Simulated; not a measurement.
# LuSi2Rh2: a short molecular-dynamics run

A trajectory of LuSi2Rh2, an amorphous cell with 5 atoms that was not relaxed first: 40 steps of 1 fs at constant energy, with velocities drawn for 300 K.

Method: DFT LDA, plane waves, PAW, scalar-relativistic, no spin polarisation.

## 1. The structure to begin with

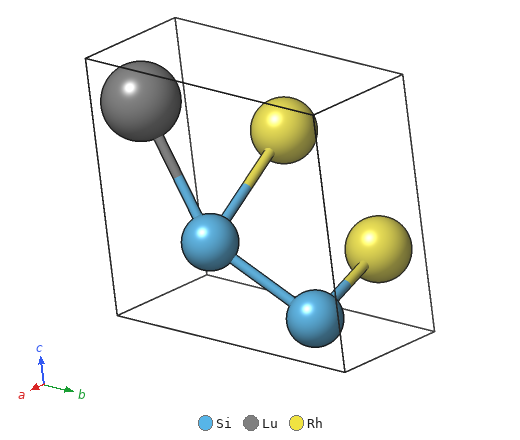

Start, viewed slightly off an axis; silicon blue, lutetium grey, rhodium yellow. Each atom of the cell is drawn once.

Structure file:

```
CELL_PARAMETERS angstrom
4.53925 -0.02201 0.44171
-0.33652 4.10282 -0.46047
1.15158 -0.47840 4.86974
ATOMIC_POSITIONS crystal
Si 0.74882 0.34297 0.30881
Si 0.79978 0.79775 0.12021
Lu 0.54652 0.02153 0.75343
Rh 0.23280 0.88052 0.31845
Rh 0.09284 0.45878 0.66535
```

## 2. Dynamics

The input, input.yaml:

```yaml
crystal:
  lattice:
    - [4.53925, -0.022009, 0.44171]
    - [-0.336515, 4.10282, -0.46047]
    - [1.151575, -0.4784, 4.869745]
  atoms:
    - { symbol: Si, position: [0.748817, 0.342972, 0.308806] }
    - { symbol: Si, position: [0.799779, 0.797745, 0.120208] }
    - { symbol: Lu, position: [0.546518, 0.021534, 0.753434] }
    - { symbol: Rh, position: [0.232801, 0.880515, 0.318454] }
    - { symbol: Rh, position: [0.092845, 0.458779, 0.665348] }
kpoints:
  mp_grid: { grid: [4, 4, 3] }
magnetization:
  spin_polarized: false
scf:
  occupations: { method: fermi_dirac, width: 0.05 }
hamiltonian:
  pseudopotentials: { kind: paw }
  xc: lda
basis:
  ecutwfc: 420
md:
  timestep: 1.0
  n_steps: 40
  ensemble: nve
  temperature: 300.0
  initial_velocities: maxwell_boltzmann
  seed: 746225
```

The run is started by

```
dft run input.yaml --threads 2 --pin off --max-ram 2560MiB --backend cpu --events-out ev --progress --plain --runs-dir out
```

Standard output (excerpt; [...] marks lines left out):

```text
Warning: md: disabling space-group detection — thermal motion breaks the input geometry's symmetry, so no spatial operation reduces the k-mesh or symmetrises the density; time reversal is kept, so that k and −k are solved as one point where they differ and the mesh holds both, and exact [...]
Warning: RAYON_NUM_THREADS=2 ignored (pool sized by the plan → 2); use --threads N
[...]
Pseudopotentials: kind: paw
Pseudopotential: Si, paw, valence charge 4, recommended cutoff 420 eV (normal), Si.paw
Pseudopotential: Lu, paw, valence charge 25, recommended cutoff 420 eV (normal), Lu.paw
Pseudopotential: Rh, paw, valence charge 17, recommended cutoff 420 eV (normal), Rh.paw
Functional definition: SPW92
[...]
Crystal: 5 atoms, lattice volume = 87.653 Å³
Basis set: ecut = 420 eV, 1709 PW (Γ)
Bands: 41, of which v1, the nominal top of the filled ones, is band 34 counted from 1 (33 counted from 0)
Symmetry: 1 space group operations
k-points: 26 of 48 (time reversal used)
[...]
SCF iter   1: F=—  HF=-28268.942028 eV  |F-HF|=—  |Δ(HF+E_count)|=         —  Δρ=1.14e-2  dr2=8.19e-2  ethr=1.77e-3  ⟨swp⟩=7.8  Hψ=5298  notcnv=0  defer=1
[...]
md step     0: t =     0.00 fs  T =   300.0 K  F+E_penalty+E_count = -28268.92343616 eV  E_kin = 0.155112 eV  conserved = -28268.76832416 eV  (10 SCF iters)
[...]
md step    10: t =    10.00 fs  T =   348.3 K  F+E_penalty+E_count = -28268.94844431 eV  E_kin = 0.180080 eV  conserved = -28268.76836464 eV  (7 SCF iters)
[...]
md step    20: t =    20.00 fs  T =   610.8 K  F+E_penalty+E_count = -28269.08429378 eV  E_kin = 0.315790 eV  conserved = -28268.76850403 eV  (8 SCF iters)
[...]
md step    30: t =    30.00 fs  T =   720.7 K  F+E_penalty+E_count = -28269.14119431 eV  E_kin = 0.372647 eV  conserved = -28268.76854755 eV  (8 SCF iters)
[...]
md step    39: t =    39.00 fs  T =   659.4 K  F+E_penalty+E_count = -28269.10929569 eV  E_kin = 0.340929 eV  conserved = -28268.76836715 eV  (2 SCF iters)
[...]
md step    40: t =    40.00 fs  T =   660.9 K  F+E_penalty+E_count = -28269.11005055 eV  E_kin = 0.341693 eV  conserved = -28268.76835775 eV  (7 SCF iters)
SCF converged after 7 iterations
Free energy (F): -28269.110051 eV
[...]
E sigma→0 (E₀):  -28269.095167 eV
Entropy (-TS):   -0.029767 eV (-5.953 meV/atom)
Fermi energy:    14.416761 eV
[...]
--- Forces (eV/Å), atoms counted from 1 ---
  atom   1  Si     0.22974185     0.21702119    -0.01015872
  atom   2  Si    -0.74983514     1.19015790     2.26432191
  atom   3  Lu    -0.64912979    -0.25209804     0.21783080
  atom   4  Rh     0.39595368     0.27860797    -0.90843894
  atom   5  Rh     0.77327439    -1.43371592    -1.56358538
[...]
--- MD trajectory: 40 steps, t = 0.0 → 40.0 fs ---
  final state: T = 660.9 K   F+E_penalty+E_count = -28269.11005055 eV   E_kin = 0.341693 eV
  conserved energy: peak-to-peak 2.538e-4 eV (5.076e-5 eV/atom) over 40.0 fs
```

Wall time 1.7 min (2 threads of Arm Neoverse V2, shared host); peak memory 0.41 GiB.

## 3. Frames and traces

One step in 2; energies are changes from step 0; msd is the mean square displacement from the start, the centre of mass held:

```tsv
time (fs)	T (K)	potential energy change (meV/atom)	total energy change (meV/atom)	msd Si (Å²)	msd Rh (Å²)	msd Lu (Å²)
0.0	300	0.0	0.00	0.000	0.000	0.000
2.0	280	2.1	0.00	0.000	0.000	0.000
4.0	275	2.6	0.00	0.000	0.000	0.000
6.0	286	1.4	0.00	0.001	0.000	0.000
8.0	311	-1.2	0.00	0.002	0.000	0.000
10.0	348	-5.0	-0.01	0.003	0.001	0.000
12.0	395	-9.8	-0.01	0.004	0.001	0.000
14.0	448	-15.3	-0.02	0.006	0.001	0.000
16.0	504	-21.1	-0.02	0.008	0.002	0.000
18.0	559	-26.8	-0.03	0.011	0.002	0.000
20.0	611	-32.2	-0.04	0.014	0.002	0.000
22.0	656	-36.8	-0.04	0.017	0.003	0.000
24.0	691	-40.4	-0.05	0.022	0.004	0.000
26.0	713	-42.8	-0.05	0.027	0.004	0.000
28.0	723	-43.8	-0.05	0.033	0.005	0.000
30.0	721	-43.6	-0.04	0.039	0.006	0.000
32.0	708	-42.3	-0.04	0.045	0.007	0.001
34.0	690	-40.4	-0.03	0.052	0.008	0.001
36.0	673	-38.6	-0.02	0.059	0.009	0.001
38.0	661	-37.4	-0.01	0.066	0.010	0.001
40.0	661	-37.3	-0.01	0.073	0.011	0.001
```

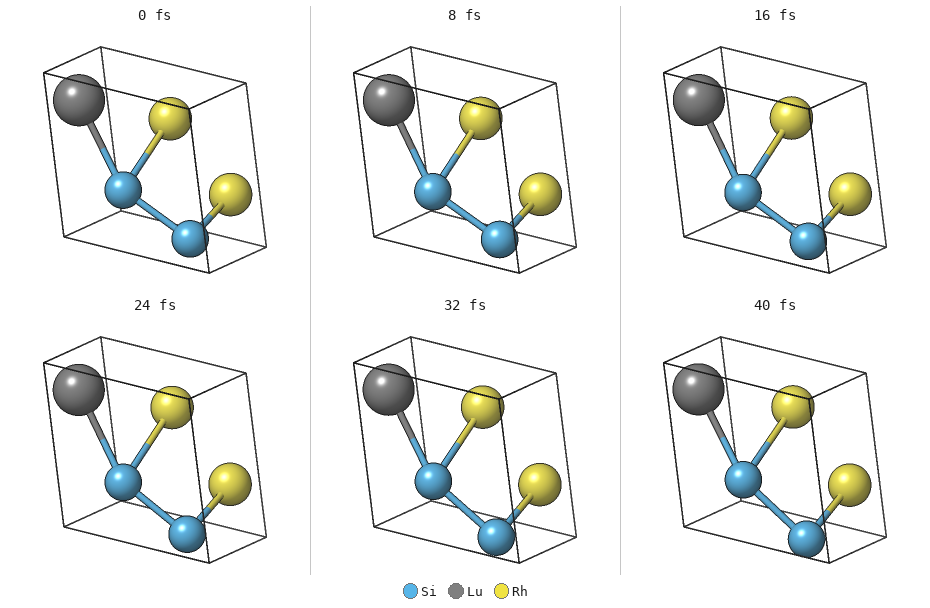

The system at six times, viewed slightly off an axis. Each atom of the cell is drawn once. Atoms are followed across the cell's faces. Sticks are the contacts of the first frame, kept unless stretched by 40 %.

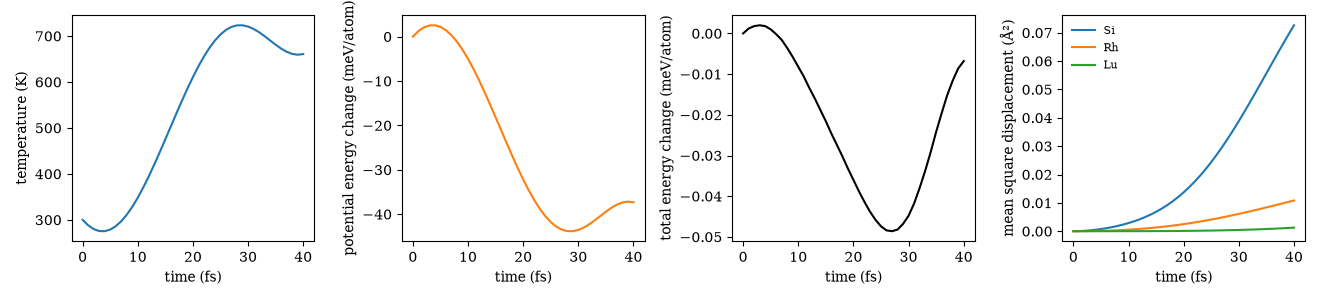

Traces against time; each panel has its own scale.

## 4. Snapshots as a file

Positions (Å) and forces (eV/Å):

```xyz
5
Lattice="4.539 -0.022 0.442 -0.337 4.103 -0.460 1.152 -0.478 4.870" Properties=species:S:1:pos:R:3:forces:R:3 pbc="T T T" time_fs=5.0 T=279 dE=0.0110
Si    3.652    1.242    1.648    0.326    0.793    1.271
Si    3.523    3.199    0.571    0.474   -0.843   -1.708
Lu    3.341   -0.286    3.900   -0.617   -0.359    0.619
Rh    1.130    3.453    1.254    0.417    0.119   -0.671
Rh    1.020    1.566    3.072   -0.600    0.290    0.488
5
Lattice="4.539 -0.022 0.442 -0.337 4.103 -0.460 1.152 -0.478 4.870" Properties=species:S:1:pos:R:3:forces:R:3 pbc="T T T" time_fs=10.0 T=348 dE=-0.0250
Si    3.667    1.247    1.630    0.340    0.534    1.376
Si    3.550    3.193    0.556    0.314   -0.528   -1.599
Lu    3.341   -0.287    3.901   -0.595   -0.335    0.527
Rh    1.135    3.452    1.259    0.486    0.143   -0.699
Rh    1.005    1.571    3.076   -0.546    0.185    0.395
5
Lattice="4.539 -0.022 0.442 -0.337 4.103 -0.460 1.152 -0.478 4.870" Properties=species:S:1:pos:R:3:forces:R:3 pbc="T T T" time_fs=15.0 T=476 dE=-0.0909
Si    3.686    1.257    1.624    0.362    0.206    1.409
Si    3.580    3.183    0.527    0.133   -0.090   -1.302
Lu    3.339   -0.290    3.902   -0.582   -0.313    0.430
Rh    1.140    3.450    1.261    0.533    0.166   -0.742
Rh    0.989    1.577    3.080   -0.446    0.032    0.205
5
Lattice="4.539 -0.022 0.442 -0.337 4.103 -0.460 1.152 -0.478 4.870" Properties=species:S:1:pos:R:3:forces:R:3 pbc="T T T" time_fs=20.0 T=611 dE=-0.1609
Si    3.707    1.269    1.629    0.378   -0.051    1.344
Si    3.611    3.171    0.488   -0.065    0.349   -0.784
Lu    3.337   -0.293    3.904   -0.577   -0.296    0.340
Rh    1.147    3.450    1.262    0.550    0.189   -0.794
Rh    0.972    1.582    3.085   -0.286   -0.192   -0.107
5
Lattice="4.539 -0.022 0.442 -0.337 4.103 -0.460 1.152 -0.478 4.870" Properties=species:S:1:pos:R:3:forces:R:3 pbc="T T T" time_fs=25.0 T=704 dE=-0.2089
Si    3.732    1.281    1.647    0.380   -0.149    1.153
Si    3.641    3.163    0.441   -0.278    0.718   -0.028
Lu    3.334   -0.296    3.907   -0.584   -0.282    0.270
Rh    1.155    3.449    1.261    0.537    0.218   -0.848
Rh    0.954    1.587    3.090   -0.054   -0.505   -0.546
5
Lattice="4.539 -0.022 0.442 -0.337 4.103 -0.460 1.152 -0.478 4.870" Properties=species:S:1:pos:R:3:forces:R:3 pbc="T T T" time_fs=30.0 T=721 dE=-0.2178
Si    3.760    1.291    1.674    0.360   -0.096    0.836
Si    3.669    3.161    0.395   -0.491    1.001    0.887
Lu    3.330   -0.300    3.910   -0.603   -0.271    0.228
Rh    1.164    3.449    1.259    0.498    0.253   -0.895
Rh    0.937    1.591    3.093    0.236   -0.887   -1.056
5
Lattice="4.539 -0.022 0.442 -0.337 4.103 -0.460 1.152 -0.478 4.870" Properties=species:S:1:pos:R:3:forces:R:3 pbc="T T T" time_fs=35.0 T=681 dE=-0.1972
Si    3.791    1.301    1.708    0.313    0.045    0.434
Si    3.692    3.168    0.356   -0.665    1.182    1.743
Lu    3.325   -0.303    3.913   -0.629   -0.259    0.215
Rh    1.174    3.450    1.254    0.446    0.277   -0.921
Rh    0.919    1.593    3.094    0.534   -1.246   -1.471
5
Lattice="4.539 -0.022 0.442 -0.337 4.103 -0.460 1.152 -0.478 4.870" Properties=species:S:1:pos:R:3:forces:R:3 pbc="T T T" time_fs=40.0 T=661 dE=-0.1866
Si    3.825    1.311    1.746    0.230    0.217   -0.010
Si    3.710    3.184    0.332   -0.750    1.190    2.264
Lu    3.320   -0.308    3.916   -0.649   -0.252    0.218
Rh    1.186    3.451    1.246    0.396    0.279   -0.908
Rh    0.903    1.591    3.091    0.773   -1.434   -1.564
```

## 5. Results

| quantity | value |
| --- | --- |
| length | 40 steps of 1 fs |
| temperature, first and last step | 300 and 661 K |
| temperature, second half | mean 685 K, from 611 to 723 K |
| potential energy, second half | -40 meV/atom from the start |
| largest change of the total energy | 0.05 meV/atom |
| mean square displacement, second half | Si 0.041, Rh 0.006, Lu 0.001 Å² |
| bonds among non-metal atoms formed or broken | 0 |

**Reading.** The temperature starts at 300 K and averages 685 K in the second half, where it ranges from 611 to 723 K; the start was no minimum (force components up to 1.6 eV/Å), and the potential energy that it sheds (40 meV/atom) turns into motion. The total energy strays from its start by at most 0.05 meV/atom, under 0.1 % of the mean kinetic energy, which is good for a step of 1 fs. Over the second half Si atoms stand 0.2 Å (root mean square) from where they began, and the farthest move is 0.3 Å. 40 fs on 5 atoms is far too short and small for converged averages. The k-mesh is coarse.
